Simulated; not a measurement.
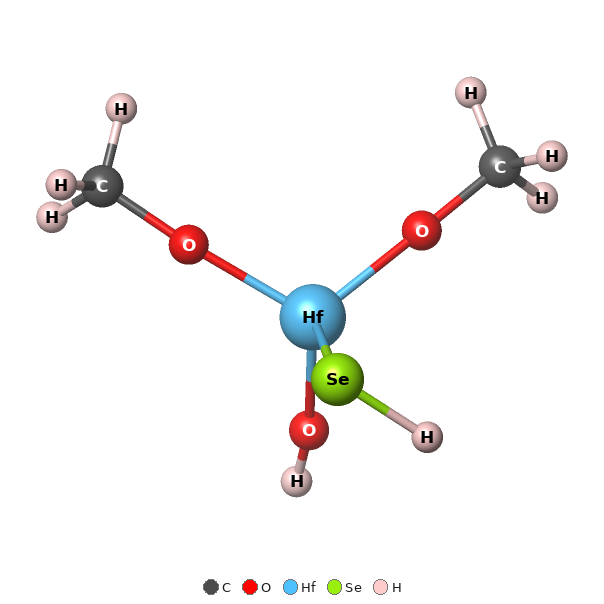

The picture shows the input geometry.

Input:

```yaml
crystal:
  periodic: [false, false, false]
  atoms:
    - {symbol: C, position_ang: [2.158317, -1.249830, 1.565109]}
    - {symbol: O, position_ang: [1.422531, -0.714468, 0.515567]}
    - {symbol: Hf, position_ang: [0.214244, -0.075717, -0.813274]}
    - {symbol: O, position_ang: [-0.330696, -1.444936, -2.044808]}
    - {symbol: Se, position_ang: [1.573445, 1.782052, -2.066447]}
    - {symbol: O, position_ang: [-1.333611, 0.699532, -0.007342]}
    - {symbol: C, position_ang: [-2.454371, 1.252449, 0.594538]}
    - {symbol: H, position_ang: [2.245642, -2.336220, 1.460929]}
    - {symbol: H, position_ang: [1.681242, -1.029692, 2.525751]}
    - {symbol: H, position_ang: [3.165947, -0.822959, 1.574628]}
    - {symbol: H, position_ang: [-0.527620, -2.225219, -2.550751]}
    - {symbol: H, position_ang: [0.479794, 1.942890, -3.037928]}
    - {symbol: H, position_ang: [-2.485750, 2.333214, 0.421437]}
    - {symbol: H, position_ang: [-3.369958, 0.810665, 0.186829]}
    - {symbol: H, position_ang: [-2.439156, 1.078248, 1.675750]}
basis:
  gaussian: {orbitals: def2-SVP}
magnetization: {spin_polarized: true, initial_magnetization: 0}
hamiltonian: {xc: {name: BLYP}}
md: {timestep: 0.5 fs, n_steps: 30, ensemble: nve, temperature: 700, initial_velocities: maxwell_boltzmann, seed: 543}
```

Command:

```sh
dft run in.yaml --threads 2 --pin off --events-out ev --progress --plain --max-ram 31744MiB --backend cuda --devices 0, --max-vram 18GiB
```

Result (its end):

```
mean field -74991.38448088 eV, -2755.8825486865 hartree, gradient 1.0e-5 eV, S^2 0.000000; 0 other end points of the search recorded, 0 dependent functions left out
the calculation of the forces begins
reference -74991.38497972 eV, -2755.8825670184 hartree; 45, 45 occupied and 129, 129 virtual orbitals, 1869 factors
1869 factors; their error is unknown
mean field -74991.38448088 eV, -2755.8825486865 hartree, gradient 1.0e-5 eV, S^2 0.000000; 1 other end points of the search recorded, 0 dependent functions left out
the calculation of the forces begins
reference -74991.38497972 eV, -2755.8825670184 hartree; 45, 45 occupied and 129, 129 virtual orbitals, 1869 factors
md step    30: t =    15.00 fs  T =   459.3 K  F+E_penalty+E_count = -74991.38448088 eV  E_kin = 0.771872 eV  conserved = -74990.61260881 eV  (37 SCF iters)
Total energy: -74991.38497972 eV, -2755.8825670184 hartree
Atom 0 at     2.244902    -1.339637     1.575174 Å, force    -1.223871    -0.008775    -1.335601 eV/Å
Atom 1 at     1.384064    -0.731803     0.594905 Å, force     0.427030    -0.249342     0.129742 eV/Å
Atom 2 at     0.232832    -0.076959    -0.804444 Å, force     0.467266    -1.503831    -0.900964 eV/Å
Atom 3 at    -0.413407    -1.442270    -2.100428 Å, force     0.061606    -0.852049    -0.037259 eV/Å
Atom 4 at     1.528633     1.786778    -2.065630 Å, force     0.829928     0.322483     0.110479 eV/Å
Atom 5 at    -1.258370     0.699890     0.060284 Å, force    -1.499557     0.748838     0.528731 eV/Å
Atom 6 at    -2.451435     1.322924     0.390852 Å, force    -1.335410     1.879048     1.910919 eV/Å
Atom 7 at     2.490966    -2.379570     1.187338 Å, force    -0.233144     0.483564     0.942744 eV/Å
Atom 8 at     1.722140    -1.231375     2.557677 Å, force     0.446313    -0.643518    -0.065702 eV/Å
Atom 9 at     3.152381    -0.749736     1.560846 Å, force     0.931500     0.310782     0.372823 eV/Å
Atom 10 at    -0.553653    -2.361659    -2.464012 Å, force     0.177646     1.304407     0.484546 eV/Å
Atom 11 at     0.387270     2.123393    -2.918387 Å, force    -0.468206     0.070449    -0.340751 eV/Å
Atom 12 at    -2.443241     2.494076     0.194128 Å, force     0.328155    -1.696650     0.429551 eV/Å
Atom 13 at    -3.348915     0.991991    -0.177375 Å, force     0.225263    -0.436182    -0.262543 eV/Å
Atom 14 at    -2.775000     1.170910     1.546229 Å, force     0.865481     0.270773    -1.966714 eV/Å
Dipole moment:    -0.234443    -0.533554     0.326545 e Å
```

The calculation finished and met its thresholds.

The run behind this (15 atoms in its input) took 42 s of wall time on one NVIDIA H100 GPU, with 2 threads of AMD EPYC 7R13. The host and GPU were shared with other jobs. The program was a development build.
